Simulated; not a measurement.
CH$_{4}$ClIn: molecular dynamics (part 1 of 5)

CH$_{4}$ClIn, computed with RKS r2SCAN/def2-SVP.

It belongs to a series of runs on one base structure; here: dynamics from the highest image of the converged band. Figures and captions count atoms from 1; the log counts them from 0 in places.

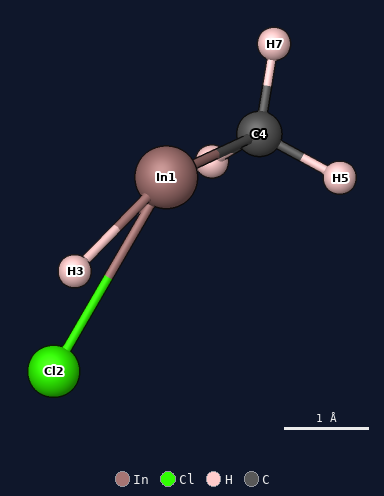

**Figure 1.** The input geometry (ball-and-stick view, seen at a tilt; atoms are numbered from 1 in the order of the input). Sticks mark near contacts. Bond lengths as drawn: Cl–In 2.73 Å, C–H 1.10 Å, C–In 2.18 Å and H–In 1.79 Å.

**Input**
```yaml
crystal:
  periodic: [false, false, false]
  atoms:
    - { symbol: In, position_ang: [-0.995987, -0.491801, -0.351731] }
    - { symbol: Cl, position_ang: [0.560746, -2.710749, -0.698829] }
    - { symbol: H, position_ang: [-1.114695, -2.198476, -0.878363] }
    - { symbol: C, position_ang: [0.228237, 1.149659, 0.384253] }
    - { symbol: H, position_ang: [0.302956, 1.070981, 1.480289] }
    - { symbol: H, position_ang: [1.234552, 1.060689, -0.053324] }
    - { symbol: H, position_ang: [-0.215709, 2.119696, 0.117807] }
basis:
  gaussian: { orbitals: def2-SVP }
hamiltonian:
  xc: r2scan
md:
  timestep: 0.5
  n_steps: 200
  ensemble: nve
  temperature: 300.0
  initial_velocities: maxwell_boltzmann
  seed: 11580
```

Command:
```bash
dft run input.yaml --threads 2 --pin off --max-ram 3072MiB --backend cpu --events-out ev --progress --plain --runs-dir out
```

**The program's output**
```
Engine: dft, aarch64-unknown-linux-gnu
Functional definition: r2SCAN
  parameter k0 = 0.174
  parameter k1 = 0.065
  parameter a1 = 4.9479
  exchange = r2scan_x(k0 = k0, k1 = k1, a1 = a1)
  correlation = r2scan_c
901 factors; their error is unknown
mean field evaluation 1: about -18786.4368 eV, gradient 5.2e1 eV
mean field evaluation 2: about -18771.5084 eV, gradient 7.9e1 eV
mean field evaluation 4: about -18793.1220 eV, gradient 1.2e1 eV
mean field evaluation 8: about -18793.7248 eV, gradient 1.3e-1 eV
mean field evaluation 16: about -18793.6978 eV, gradient 5.5e-5 eV
mean field -18793.69780995 eV, -690.6556556899 hartree, gradient 8.9e-6 eV, S^2 0.000000; 0 other end points of the search recorded, 0 dependent functions left out
the calculation of the forces begins
reference -18793.69782175 eV, -690.6556561236 hartree; 24, 24 occupied and 54, 54 virtual orbitals, 901 factors
md step     0: t =     0.00 fs  T =   300.0 K  F+E_penalty+E_count = -18793.69780995 eV  E_kin = 0.193890 eV  conserved = -18793.50391995 eV  (29 SCF iters)
these checks for a lower state are left out or cut short: starts, cluster_reference, orbital_swaps, neighbouring_geometries, increment
901 factors; their error is unknown
mean field -18793.69206581 eV, -690.6554445966 hartree, gradient 5.9e-6 eV, S^2 0.000000; 0 other end points of the search recorded, 0 dependent functions left out
the calculation of the forces begins
reference -18793.69207762 eV, -690.6554450304 hartree; 24, 24 occupied and 54, 54 virtual orbitals, 901 factors
md step     1: t =     0.50 fs  T =   291.4 K  F+E_penalty+E_count = -18793.69206581 eV  E_kin = 0.188306 eV  conserved = -18793.50375935 eV  (33 SCF iters)
[... from here on the SCF iterations and repeated set-up lines of each step are left out, up to the last step ...]
md step     2: t =     1.00 fs  T =   268.5 K  F+E_penalty+E_count = -18793.67699084 eV  E_kin = 0.173510 eV  conserved = -18793.50348102 eV  (33 SCF iters)
md step     3: t =     1.50 fs  T =   237.6 K  F+E_penalty+E_count = -18793.65675673 eV  E_kin = 0.153582 eV  conserved = -18793.50317481 eV  (32 SCF iters)
md step     4: t =     2.00 fs  T =   206.1 K  F+E_penalty+E_count = -18793.63608360 eV  E_kin = 0.133173 eV  conserved = -18793.50291090 eV  (33 SCF iters)
md step     5: t =     2.50 fs  T =   180.1 K  F+E_penalty+E_count = -18793.61910610 eV  E_kin = 0.116372 eV  conserved = -18793.50273381 eV  (33 SCF iters)
md step     6: t =     3.00 fs  T =   163.9 K  F+E_penalty+E_count = -18793.60862028 eV  E_kin = 0.105953 eV  conserved = -18793.50266738 eV  (32 SCF iters)
md step     7: t =     3.50 fs  T =   159.3 K  F+E_penalty+E_count = -18793.60567258 eV  E_kin = 0.102954 eV  conserved = -18793.50271888 eV  (33 SCF iters)
md step     8: t =     4.00 fs  T =   164.9 K  F+E_penalty+E_count = -18793.60943836 eV  E_kin = 0.106559 eV  conserved = -18793.50287927 eV  (33 SCF iters)
md step     9: t =     4.50 fs  T =   176.8 K  F+E_penalty+E_count = -18793.61738539 eV  E_kin = 0.114266 eV  conserved = -18793.50311967 eV  (32 SCF iters)
md step    10: t =     5.00 fs  T =   189.4 K  F+E_penalty+E_count = -18793.62577515 eV  E_kin = 0.122390 eV  conserved = -18793.50338488 eV  (32 SCF iters)
md step    11: t =     5.50 fs  T =   196.5 K  F+E_penalty+E_count = -18793.63057719 eV  E_kin = 0.126985 eV  conserved = -18793.50359265 eV  (32 SCF iters)
md step    12: t =     6.00 fs  T =   193.6 K  F+E_penalty+E_count = -18793.62877736 eV  E_kin = 0.125129 eV  conserved = -18793.50364863 eV  (32 SCF iters)
md step    13: t =     6.50 fs  T =   180.0 K  F+E_penalty+E_count = -18793.61980814 eV  E_kin = 0.116320 eV  conserved = -18793.50348780 eV  (31 SCF iters)
md step    14: t =     7.00 fs  T =   159.9 K  F+E_penalty+E_count = -18793.60645660 eV  E_kin = 0.103325 eV  conserved = -18793.50313193 eV  (31 SCF iters)
md step    15: t =     7.50 fs  T =   141.9 K  F+E_penalty+E_count = -18793.59441245 eV  E_kin = 0.091691 eV  conserved = -18793.50272106 eV  (32 SCF iters)
md step    16: t =     8.00 fs  T =   135.5 K  F+E_penalty+E_count = -18793.59006752 eV  E_kin = 0.087604 eV  conserved = -18793.50246343 eV  (32 SCF iters)
md step    17: t =     8.50 fs  T =   146.8 K  F+E_penalty+E_count = -18793.59737820 eV  E_kin = 0.094871 eV  conserved = -18793.50250680 eV  (32 SCF iters)
md step    18: t =     9.00 fs  T =   174.6 K  F+E_penalty+E_count = -18793.61567542 eV  E_kin = 0.112844 eV  conserved = -18793.50283133 eV  (29 SCF iters)
md step    19: t =     9.50 fs  T =   211.5 K  F+E_penalty+E_count = -18793.63995596 eV  E_kin = 0.136690 eV  conserved = -18793.50326644 eV  (31 SCF iters)
md step    20: t =    10.00 fs  T =   247.3 K  F+E_penalty+E_count = -18793.66341481 eV  E_kin = 0.159801 eV  conserved = -18793.50361377 eV  (32 SCF iters)
md step    21: t =    10.50 fs  T =   273.4 K  F+E_penalty+E_count = -18793.68045783 eV  E_kin = 0.176698 eV  conserved = -18793.50375960 eV  (32 SCF iters)
md step    22: t =    11.00 fs  T =   286.0 K  F+E_penalty+E_count = -18793.68852087 eV  E_kin = 0.184819 eV  conserved = -18793.50370214 eV  (32 SCF iters)
md step    23: t =    11.50 fs  T =   285.8 K  F+E_penalty+E_count = -18793.68822374 eV  E_kin = 0.184717 eV  conserved = -18793.50350714 eV  (31 SCF iters)
md step    24: t =    12.00 fs  T =   277.2 K  F+E_penalty+E_count = -18793.68242598 eV  E_kin = 0.179168 eV  conserved = -18793.50325767 eV  (31 SCF iters)
md step    25: t =    12.50 fs  T =   266.0 K  F+E_penalty+E_count = -18793.67495469 eV  E_kin = 0.171932 eV  conserved = -18793.50302249 eV  (32 SCF iters)
md step    26: t =    13.00 fs  T =   257.9 K  F+E_penalty+E_count = -18793.66950013 eV  E_kin = 0.166652 eV  conserved = -18793.50284835 eV  (31 SCF iters)
md step    27: t =    13.50 fs  T =   257.0 K  F+E_penalty+E_count = -18793.66883594 eV  E_kin = 0.166073 eV  conserved = -18793.50276324 eV  (32 SCF iters)
md step    28: t =    14.00 fs  T =   265.4 K  F+E_penalty+E_count = -18793.67433966 eV  E_kin = 0.171558 eV  conserved = -18793.50278153 eV  (32 SCF iters)
md step    29: t =    14.50 fs  T =   282.9 K  F+E_penalty+E_count = -18793.68575367 eV  E_kin = 0.182849 eV  conserved = -18793.50290496 eV  (32 SCF iters)
md step    30: t =    15.00 fs  T =   306.4 K  F+E_penalty+E_count = -18793.70117546 eV  E_kin = 0.198057 eV  conserved = -18793.50311863 eV  (31 SCF iters)
md step    31: t =    15.50 fs  T =   331.0 K  F+E_penalty+E_count = -18793.71733404 eV  E_kin = 0.213949 eV  conserved = -18793.50338475 eV  (31 SCF iters)
md step    32: t =    16.00 fs  T =   350.6 K  F+E_penalty+E_count = -18793.73024020 eV  E_kin = 0.226603 eV  conserved = -18793.50363728 eV  (30 SCF iters)
md step    33: t =    16.50 fs  T =   359.7 K  F+E_penalty+E_count = -18793.73625404 eV  E_kin = 0.232464 eV  conserved = -18793.50379024 eV  (30 SCF iters)
md step    34: t =    17.00 fs  T =   355.3 K  F+E_penalty+E_count = -18793.73341900 eV  E_kin = 0.229652 eV  conserved = -18793.50376657 eV  (30 SCF iters)
md step    35: t =    17.50 fs  T =   338.9 K  F+E_penalty+E_count = -18793.72259262 eV  E_kin = 0.219047 eV  conserved = -18793.50354598 eV  (31 SCF iters)
md step    36: t =    18.00 fs  T =   316.3 K  F+E_penalty+E_count = -18793.70765618 eV  E_kin = 0.204452 eV  conserved = -18793.50320436 eV  (30 SCF iters)
md step    37: t =    18.50 fs  T =   296.1 K  F+E_penalty+E_count = -18793.69426939 eV  E_kin = 0.191371 eV  conserved = -18793.50289850 eV  (28 SCF iters)
md step    38: t =    19.00 fs  T =   285.8 K  F+E_penalty+E_count = -18793.68746377 eV  E_kin = 0.184688 eV  conserved = -18793.50277561 eV  (30 SCF iters)
md step    39: t =    19.50 fs  T =   288.6 K  F+E_penalty+E_count = -18793.68942002 eV  E_kin = 0.186550 eV  conserved = -18793.50287019 eV  (30 SCF iters)
md step    40: t =    20.00 fs  T =   303.0 K  F+E_penalty+E_count = -18793.69892063 eV  E_kin = 0.195836 eV  conserved = -18793.50308428 eV  (29 SCF iters)
md step    41: t =    20.50 fs  T =   324.1 K  F+E_penalty+E_count = -18793.71275543 eV  E_kin = 0.209481 eV  conserved = -18793.50327472 eV  (28 SCF iters)
md step    42: t =    21.00 fs  T =   347.4 K  F+E_penalty+E_count = -18793.72785679 eV  E_kin = 0.224499 eV  conserved = -18793.50335737 eV  (29 SCF iters)
md step    43: t =    21.50 fs  T =   370.3 K  F+E_penalty+E_count = -18793.74264293 eV  E_kin = 0.239301 eV  conserved = -18793.50334179 eV  (30 SCF iters)
md step    44: t =    22.00 fs  T =   392.6 K  F+E_penalty+E_count = -18793.75700913 eV  E_kin = 0.253719 eV  conserved = -18793.50328969 eV  (30 SCF iters)
md step    45: t =    22.50 fs  T =   415.0 K  F+E_penalty+E_count = -18793.77149868 eV  E_kin = 0.268242 eV  conserved = -18793.50325626 eV  (30 SCF iters)
md step    46: t =    23.00 fs  T =   438.2 K  F+E_penalty+E_count = -18793.78649811 eV  E_kin = 0.283239 eV  conserved = -18793.50325930 eV  (29 SCF iters)
md step    47: t =    23.50 fs  T =   462.1 K  F+E_penalty+E_count = -18793.80192611 eV  E_kin = 0.298639 eV  conserved = -18793.50328664 eV  (29 SCF iters)
md step    48: t =    24.00 fs  T =   485.9 K  F+E_penalty+E_count = -18793.81734842 eV  E_kin = 0.314028 eV  conserved = -18793.50332059 eV  (30 SCF iters)
md step    49: t =    24.50 fs  T =   508.8 K  F+E_penalty+E_count = -18793.83219032 eV  E_kin = 0.328833 eV  conserved = -18793.50335696 eV  (30 SCF iters)
md step    50: t =    25.00 fs  T =   529.8 K  F+E_penalty+E_count = -18793.84578837 eV  E_kin = 0.342383 eV  conserved = -18793.50340523 eV  (31 SCF iters)
md step    51: t =    25.50 fs  T =   547.4 K  F+E_penalty+E_count = -18793.85725819 eV  E_kin = 0.353779 eV  conserved = -18793.50347907 eV  (30 SCF iters)
md step    52: t =    26.00 fs  T =   559.7 K  F+E_penalty+E_count = -18793.86532075 eV  E_kin = 0.361739 eV  conserved = -18793.50358159 eV  (31 SCF iters)
md step    53: t =    26.50 fs  T =   564.2 K  F+E_penalty+E_count = -18793.86830914 eV  E_kin = 0.364618 eV  conserved = -18793.50369092 eV  (31 SCF iters)
md step    54: t =    27.00 fs  T =   558.2 K  F+E_penalty+E_count = -18793.86455082 eV  E_kin = 0.360794 eV  conserved = -18793.50375726 eV  (31 SCF iters)
md step    55: t =    27.50 fs  T =   540.7 K  F+E_penalty+E_count = -18793.85315990 eV  E_kin = 0.349446 eV  conserved = -18793.50371401 eV  (32 SCF iters)
md step    56: t =    28.00 fs  T =   513.0 K  F+E_penalty+E_count = -18793.83503392 eV  E_kin = 0.331522 eV  conserved = -18793.50351224 eV  (30 SCF iters)
md step    57: t =    28.50 fs  T =   480.2 K  F+E_penalty+E_count = -18793.81353832 eV  E_kin = 0.310374 eV  conserved = -18793.50316406 eV  (32 SCF iters)
md step    58: t =    29.00 fs  T =   451.0 K  F+E_penalty+E_count = -18793.79422845 eV  E_kin = 0.291459 eV  conserved = -18793.50276907 eV  (32 SCF iters)
md step    59: t =    29.50 fs  T =   434.5 K  F+E_penalty+E_count = -18793.78328073 eV  E_kin = 0.280799 eV  conserved = -18793.50248124 eV  (31 SCF iters)
md step    60: t =    30.00 fs  T =   437.5 K  F+E_penalty+E_count = -18793.78516368 eV  E_kin = 0.282742 eV  conserved = -18793.50242154 eV  (30 SCF iters)
md step    61: t =    30.50 fs  T =   461.4 K  F+E_penalty+E_count = -18793.80083174 eV  E_kin = 0.298230 eV  conserved = -18793.50260183 eV  (31 SCF iters)
md step    62: t =    31.00 fs  T =   502.2 K  F+E_penalty+E_count = -18793.82753419 eV  E_kin = 0.324604 eV  conserved = -18793.50293050 eV  (30 SCF iters)
md step    63: t =    31.50 fs  T =   552.2 K  F+E_penalty+E_count = -18793.86016980 eV  E_kin = 0.356879 eV  conserved = -18793.50329057 eV  (30 SCF iters)
md step    64: t =    32.00 fs  T =   602.6 K  F+E_penalty+E_count = -18793.89306876 eV  E_kin = 0.389452 eV  conserved = -18793.50361650 eV  (30 SCF iters)
md step    65: t =    32.50 fs  T =   645.5 K  F+E_penalty+E_count = -18793.92109642 eV  E_kin = 0.417191 eV  conserved = -18793.50390544 eV  (30 SCF iters)
md step    66: t =    33.00 fs  T =   674.1 K  F+E_penalty+E_count = -18793.93986158 eV  E_kin = 0.435689 eV  conserved = -18793.50417281 eV  (30 SCF iters)
md step    67: t =    33.50 fs  T =   682.7 K  F+E_penalty+E_count = -18793.94563310 eV  E_kin = 0.441238 eV  conserved = -18793.50439492 eV  (30 SCF iters)
md step    68: t =    34.00 fs  T =   667.4 K  F+E_penalty+E_count = -18793.93578712 eV  E_kin = 0.431312 eV  conserved = -18793.50447497 eV  (29 SCF iters)
md step    69: t =    34.50 fs  T =   628.2 K  F+E_penalty+E_count = -18793.91024282 eV  E_kin = 0.405976 eV  conserved = -18793.50426706 eV  (28 SCF iters)
md step    70: t =    35.00 fs  T =   572.2 K  F+E_penalty+E_count = -18793.87347566 eV  E_kin = 0.369796 eV  conserved = -18793.50367927 eV  (29 SCF iters)
md step    71: t =    35.50 fs  T =   514.9 K  F+E_penalty+E_count = -18793.83556827 eV  E_kin = 0.332748 eV  conserved = -18793.50282017 eV  (28 SCF iters)
md step    72: t =    36.00 fs  T =   476.8 K  F+E_penalty+E_count = -18793.81023840 eV  E_kin = 0.308177 eV  conserved = -18793.50206150 eV  (28 SCF iters)
md step    73: t =    36.50 fs  T =   475.5 K  F+E_penalty+E_count = -18793.80916775 eV  E_kin = 0.307307 eV  conserved = -18793.50186044 eV  (28 SCF iters)
md step    74: t =    37.00 fs  T =   515.1 K  F+E_penalty+E_count = -18793.83533831 eV  E_kin = 0.332927 eV  conserved = -18793.50241167 eV  (28 SCF iters)
md step    75: t =    37.50 fs  T =   583.1 K  F+E_penalty+E_count = -18793.88029544 eV  E_kin = 0.376833 eV  conserved = -18793.50346202 eV  (28 SCF iters)
md step    76: t =    38.00 fs  T =   655.1 K  F+E_penalty+E_count = -18793.92790317 eV  E_kin = 0.423410 eV  conserved = -18793.50449358 eV  (28 SCF iters)
md step    77: t =    38.50 fs  T =   707.0 K  F+E_penalty+E_count = -18793.96203378 eV  E_kin = 0.456959 eV  conserved = -18793.50507494 eV  (28 SCF iters)
md step    78: t =    39.00 fs  T =   724.3 K  F+E_penalty+E_count = -18793.97315839 eV  E_kin = 0.468095 eV  conserved = -18793.50506374 eV  (29 SCF iters)
md step    79: t =    39.50 fs  T =   705.8 K  F+E_penalty+E_count = -18793.96075118 eV  E_kin = 0.456170 eV  conserved = -18793.50458094 eV  (29 SCF iters)
md step    80: t =    40.00 fs  T =   661.9 K  F+E_penalty+E_count = -18793.93165812 eV  E_kin = 0.427774 eV  conserved = -18793.50388387 eV  (29 SCF iters)
md step    81: t =    40.50 fs  T =   608.1 K  F+E_penalty+E_count = -18793.89625927 eV  E_kin = 0.393024 eV  conserved = -18793.50323563 eV  (29 SCF iters)
md step    82: t =    41.00 fs  T =   559.6 K  F+E_penalty+E_count = -18793.86444170 eV  E_kin = 0.361638 eV  conserved = -18793.50280385 eV  (30 SCF iters)
md step    83: t =    41.50 fs  T =   526.6 K  F+E_penalty+E_count = -18793.84294739 eV  E_kin = 0.340326 eV  conserved = -18793.50262122 eV  (30 SCF iters)
md step    84: t =    42.00 fs  T =   513.9 K  F+E_penalty+E_count = -18793.83473478 eV  E_kin = 0.332114 eV  conserved = -18793.50262047 eV  (30 SCF iters)
md step    85: t =    42.50 fs  T =   521.7 K  F+E_penalty+E_count = -18793.83986803 eV  E_kin = 0.337154 eV  conserved = -18793.50271419 eV  (28 SCF iters)
md step    86: t =    43.00 fs  T =   547.6 K  F+E_penalty+E_count = -18793.85679062 eV  E_kin = 0.353934 eV  conserved = -18793.50285636 eV  (29 SCF iters)
md step    87: t =    43.50 fs  T =   588.0 K  F+E_penalty+E_count = -18793.88306447 eV  E_kin = 0.380012 eV  conserved = -18793.50305242 eV  (29 SCF iters)
md step    88: t =    44.00 fs  T =   637.6 K  F+E_penalty+E_count = -18793.91538159 eV  E_kin = 0.412049 eV  conserved = -18793.50333252 eV  (29 SCF iters)
md step    89: t =    44.50 fs  T =   689.3 K  F+E_penalty+E_count = -18793.94921877 eV  E_kin = 0.445504 eV  conserved = -18793.50371480 eV  (29 SCF iters)
md step    90: t =    45.00 fs  T =   734.2 K  F+E_penalty+E_count = -18793.97867812 eV  E_kin = 0.474504 eV  conserved = -18793.50417368 eV  (29 SCF iters)
md step    91: t =    45.50 fs  T =   761.9 K  F+E_penalty+E_count = -18793.99700531 eV  E_kin = 0.492394 eV  conserved = -18793.50461117 eV  (28 SCF iters)
md step    92: t =    46.00 fs  T =   763.3 K  F+E_penalty+E_count = -18793.99819684 eV  E_kin = 0.493352 eV  conserved = -18793.50484449 eV  (28 SCF iters)
md step    93: t =    46.50 fs  T =   735.2 K  F+E_penalty+E_count = -18793.97978560 eV  E_kin = 0.475132 eV  conserved = -18793.50465339 eV  (28 SCF iters)
md step    94: t =    47.00 fs  T =   684.0 K  F+E_penalty+E_count = -18793.94599200 eV  E_kin = 0.442069 eV  conserved = -18793.50392340 eV  (28 SCF iters)
md step    95: t =    47.50 fs  T =   628.5 K  F+E_penalty+E_count = -18793.90903410 eV  E_kin = 0.406184 eV  conserved = -18793.50284971 eV  (28 SCF iters)
md step    96: t =    48.00 fs  T =   593.8 K  F+E_penalty+E_count = -18793.88577980 eV  E_kin = 0.383794 eV  conserved = -18793.50198568 eV  (28 SCF iters)
md step    97: t =    48.50 fs  T =   599.5 K  F+E_penalty+E_count = -18793.88940096 eV  E_kin = 0.387482 eV  conserved = -18793.50191916 eV  (26 SCF iters)
md step    98: t =    49.00 fs  T =   646.9 K  F+E_penalty+E_count = -18793.92086542 eV  E_kin = 0.418101 eV  conserved = -18793.50276433 eV  (28 SCF iters)
md step    99: t =    49.50 fs  T =   716.9 K  F+E_penalty+E_count = -18793.96737448 eV  E_kin = 0.463352 eV  conserved = -18793.50402239 eV  (28 SCF iters)
md step   100: t =    50.00 fs  T =   780.8 K  F+E_penalty+E_count = -18794.00962224 eV  E_kin = 0.504626 eV  conserved = -18793.50499650 eV  (28 SCF iters)
md step   101: t =    50.50 fs  T =   815.1 K  F+E_penalty+E_count = -18794.03210585 eV  E_kin = 0.526816 eV  conserved = -18793.50529011 eV  (29 SCF iters)
md step   102: t =    51.00 fs  T =   811.3 K  F+E_penalty+E_count = -18794.02931544 eV  E_kin = 0.524367 eV  conserved = -18793.50494890 eV  (28 SCF iters)
md step   103: t =    51.50 fs  T =   775.5 K  F+E_penalty+E_count = -18794.00547882 eV  E_kin = 0.501207 eV  conserved = -18793.50427188 eV  (29 SCF iters)
md step   104: t =    52.00 fs  T =   722.2 K  F+E_penalty+E_count = -18793.97031098 eV  E_kin = 0.466739 eV  conserved = -18793.50357212 eV  (28 SCF iters)
md step   105: t =    52.50 fs  T =   667.3 K  F+E_penalty+E_count = -18793.93429817 eV  E_kin = 0.431261 eV  conserved = -18793.50303751 eV  (29 SCF iters)
md step   106: t =    53.00 fs  T =   623.5 K  F+E_penalty+E_count = -18793.90569603 eV  E_kin = 0.402979 eV  conserved = -18793.50271666 eV  (29 SCF iters)
md step   107: t =    53.50 fs  T =   598.8 K  F+E_penalty+E_count = -18793.88957369 eV  E_kin = 0.386993 eV  conserved = -18793.50258103 eV  (29 SCF iters)
md step   108: t =    54.00 fs  T =   596.5 K  F+E_penalty+E_count = -18793.88808847 eV  E_kin = 0.385499 eV  conserved = -18793.50258917 eV  (29 SCF iters)
md step   109: t =    54.50 fs  T =   616.3 K  F+E_penalty+E_count = -18793.90105374 eV  E_kin = 0.398336 eV  conserved = -18793.50271744 eV  (28 SCF iters)
md step   110: t =    55.00 fs  T =   655.0 K  F+E_penalty+E_count = -18793.92631445 eV  E_kin = 0.423355 eV  conserved = -18793.50295907 eV  (29 SCF iters)
md step   111: t =    55.50 fs  T =   706.5 K  F+E_penalty+E_count = -18793.95990754 eV  E_kin = 0.456595 eV  conserved = -18793.50331222 eV  (29 SCF iters)
md step   112: t =    56.00 fs  T =   761.9 K  F+E_penalty+E_count = -18793.99617802 eV  E_kin = 0.492413 eV  conserved = -18793.50376465 eV  (28 SCF iters)
md step   113: t =    56.50 fs  T =   810.5 K  F+E_penalty+E_count = -18794.02808829 eV  E_kin = 0.523817 eV  conserved = -18793.50427169 eV  (28 SCF iters)
```

The r2SCAN/def2-SVP dynamics run behind this (7 atoms in its input) took 7.6 min of wall time on 2 threads of Arm Neoverse V1, with a peak memory of 0.13 GiB. The host was shared, so the time is rough. The program was a development build.
